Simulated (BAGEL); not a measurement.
# SiPH3Cl (SMILES [PH][SiH2]Cl) at UHF/aug-cc-pVDZ (density fitting with qzvpp-jkfit)

What is the vertical ionisation energy of SiPH3Cl at UHF/aug-cc-pVDZ (density fitting with qzvpp-jkfit)? 

Program for the calculation: BAGEL 1.2.2.

2 further runs of the same task are left out: 2 set aside as unsound or not needed.

## Step 1: The structure to begin with

SiPH3Cl has 6 atoms, charge 0, and is taken as a doublet. SMILES: `[PH][SiH2]Cl`. The shape is that of a GFN2-xTB optimisation. This is one conformer, not always the lowest.

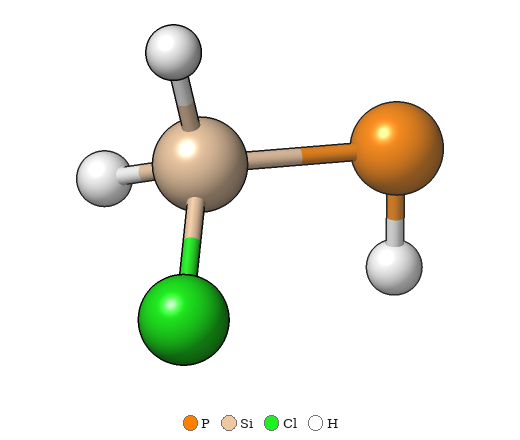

The structure, seen from a chosen angle (phosphorus orange, silicon light orange, chlorine green, hydrogen white).

## Step 2: The energy at UHF/aug-cc-pVDZ (density fitting with qzvpp-jkfit)

The input, input.json:

```json
{ "bagel" : [

{
  "title" : "molecule",
  "basis" : "aug-cc-pvdz.json",
  "df_basis" : "qzvpp-jkfit",
  "angstrom" : "true",
  "geometry" : [
    { "atom" : "P", "xyz" : [      -1.339730,      -1.164950,      -0.165130 ] },
    { "atom" : "Si", "xyz" : [       0.470670,       0.053950,       0.283950 ] },
    { "atom" : "Cl", "xyz" : [      -0.004750,       2.023370,       0.399910 ] },
    { "atom" : "H", "xyz" : [      -1.621900,      -0.494180,      -1.352200 ] },
    { "atom" : "H", "xyz" : [       1.500480,      -0.061210,      -0.748210 ] },
    { "atom" : "H", "xyz" : [       0.995240,      -0.356970,       1.581680 ] }
  ]
},

{ "title" : "uhf", "nopen" : 1 },

{ "title" : "print", "file" : "orbitals.molden", "orbitals" : "true" }

]}
```

The basis set aug-cc-pVDZ is read from a file made from the Basis Set Exchange's data (not shown).

The run is started by

```
$ BAGEL_NUM_THREADS=1 BAGEL input.json > input.out
```

The program printed:

```text
* using 1 threads per process

  ===============================================================
  ===============================================================

  *** Geometry ***

  { "atom" : "P", "xyz" : [     -2.531723,     -2.201436,     -0.312050 ] },
  { "atom" : "Si", "xyz" : [      0.889437,      0.101951,      0.536588 ] },
  { "atom" : "Cl", "xyz" : [     -0.008976,      3.823615,      0.755720 ] },
  { "atom" : "H", "xyz" : [     -3.064947,     -0.933865,     -2.555288 ] },
  { "atom" : "H", "xyz" : [      2.835496,     -0.115670,     -1.413912 ] },
  { "atom" : "H", "xyz" : [      1.880731,     -0.674576,      2.988942 ] },

  Number of auxiliary basis functions:      438

  Since a DF basis is specified, we compute 2- and 3-index integrals:
    o Being stored without compression. Storage requirement is 0.041 GB

  Number of basis functions:      108
  Number of electrons      :       49

    * METHOD: MOLECULE                             0.22

  *** Open-shell HF ***

  === Nuclear Repulsion ===
   183.6982006641

      * DIIS with orbital gradients will be used.

  === UHF iteration (aug-cc-pvdz.json) ===
      0      -1090.83888216          0.01986748           0.15
      1      -1090.93962584          0.00809447           0.16
      2      -1090.95520905          0.00304535           0.16
      3      -1090.95783230          0.00088900           0.16
      4      -1090.95823994          0.00020748           0.16
      5      -1090.95827739          0.00011797           0.15
      6      -1090.95830410          0.00007169           0.15
      7      -1090.95831319          0.00005032           0.15
      8      -1090.95832029          0.00001569           0.15
      9      -1090.95832092          0.00000662           0.15
     10      -1090.95832107          0.00000260           0.15
     11      -1090.95832110          0.00000103           0.16
     12      -1090.95832111          0.00000050           0.16
     13      -1090.95832111          0.00000025           0.16
     14      -1090.95832111          0.00000016           0.16
     15      -1090.95832111          0.00000011           0.15
     16      -1090.95832111          0.00000006           0.15
     17      -1090.95832111          0.00000004           0.15
     18      -1090.95832111          0.00000002           0.15
     19      -1090.95832111          0.00000001           0.15
    * SCF iteration converged.

    * S^2 (UHF) is 0.7653

    * Permanent dipole moment:
           (   -0.200770,     0.337983,     0.204933) a.u.

    * METHOD: UHF                                  3.27

    * METHOD: PRINT                                0.03

  ===============================================================
```

Run time: 3.9 s. Hardware: 1 thread of Arm Neoverse V1, shared host; peak memory 0.14 GiB.

## Step 3: The singlet cation, same level

The input, input.json:

```json
{ "bagel": [

{
  "title": "molecule",
  "basis": "aug-cc-pvdz.json",
  "df_basis": "qzvpp-jkfit",
  "angstrom": "true",
  "geometry": [
    { "atom": "P", "xyz": [      -1.339730,      -1.164950,      -0.165130 ] },
    { "atom": "Si", "xyz": [       0.470670,       0.053950,       0.283950 ] },
    { "atom": "Cl", "xyz": [      -0.004750,       2.023370,       0.399910 ] },
    { "atom": "H", "xyz": [      -1.621900,      -0.494180,      -1.352200 ] },
    { "atom": "H", "xyz": [       1.500480,      -0.061210,      -0.748210 ] },
    { "atom": "H", "xyz": [       0.995240,      -0.356970,       1.581680 ] }
  ]
},

{ "title": "hf", "charge": 1 },

{ "title": "print", "file": "orbitals.molden", "orbitals": "true" }

]}
```

The basis set aug-cc-pVDZ is read from a file made from the Basis Set Exchange's data (not shown).

The run is started by

```
$ BAGEL_NUM_THREADS=1 BAGEL input.json > input.out
```

The program printed:

```text
* using 1 threads per process

  ===============================================================
  ===============================================================

  *** Geometry ***

  { "atom" : "P", "xyz" : [     -2.531723,     -2.201436,     -0.312050 ] },
  { "atom" : "Si", "xyz" : [      0.889437,      0.101951,      0.536588 ] },
  { "atom" : "Cl", "xyz" : [     -0.008976,      3.823615,      0.755720 ] },
  { "atom" : "H", "xyz" : [     -3.064947,     -0.933865,     -2.555288 ] },
  { "atom" : "H", "xyz" : [      2.835496,     -0.115670,     -1.413912 ] },
  { "atom" : "H", "xyz" : [      1.880731,     -0.674576,      2.988942 ] },

  Number of auxiliary basis functions:      438

  Since a DF basis is specified, we compute 2- and 3-index integrals:
    o Being stored without compression. Storage requirement is 0.041 GB

  Number of basis functions:      108
  Number of electrons      :       49

    * METHOD: MOLECULE                             0.22

  *** RHF ***

  === Nuclear Repulsion ===
   183.6982006641

      * DIIS with orbital gradients will be used.

  === RHF iteration (aug-cc-pvdz.json) ===
      0      -1090.43125733          0.01489523           0.08
      1      -1090.58581608          0.00575089           0.08
      2      -1090.61461938          0.00146949           0.08
      3      -1090.61714792          0.00038118           0.08
      4      -1090.61735631          0.00015068           0.08
      5      -1090.61740218          0.00007587           0.08
      6      -1090.61741934          0.00004694           0.08
      7      -1090.61742810          0.00002780           0.08
      8      -1090.61743228          0.00000958           0.08
      9      -1090.61743260          0.00000455           0.08
     10      -1090.61743264          0.00000241           0.08
     11      -1090.61743266          0.00000092           0.08
     12      -1090.61743266          0.00000036           0.08
     13      -1090.61743266          0.00000019           0.08
     14      -1090.61743266          0.00000012           0.08
     15      -1090.61743266          0.00000008           0.08
     16      -1090.61743266          0.00000004           0.08
     17      -1090.61743266          0.00000002           0.07
     18      -1090.61743266          0.00000001           0.07
    * SCF iteration converged.

    * Permanent dipole moment:
           (    0.870132,     2.112002,     0.703585) a.u.

    * METHOD: HF                                   1.66

    * METHOD: PRINT                                0.03

  ===============================================================
```

It took 2 s on 1 thread of Arm Neoverse V1, shared host; peak memory 0.14 GiB.

## Step 4: Summary of results

At UHF/aug-cc-pVDZ (density fitting with qzvpp-jkfit):

| quantity | value |
| --- | --- |
| doublet SiPH3Cl: total energy | -1090.95832 Eh |
| doublet SiPH3Cl: dipole moment | 1.13 D |
| doublet SiPH3Cl: ⟨S²⟩ | 0.765 |
| singlet cation: total energy | -1090.61743 Eh |
| singlet cation: HOMO energy | -16.99 eV |
| singlet cation: LUMO energy | -8.15 eV |
| singlet cation: HOMO–LUMO gap | 8.83 eV |
| vertical ionisation energy (to the singlet cation) | 9.276 eV |

In words: Removing an electron at fixed nuclei costs 9.28 eV (895 kJ/mol). Only the singlet of the ionised species was computed; a triplet could lie lower.
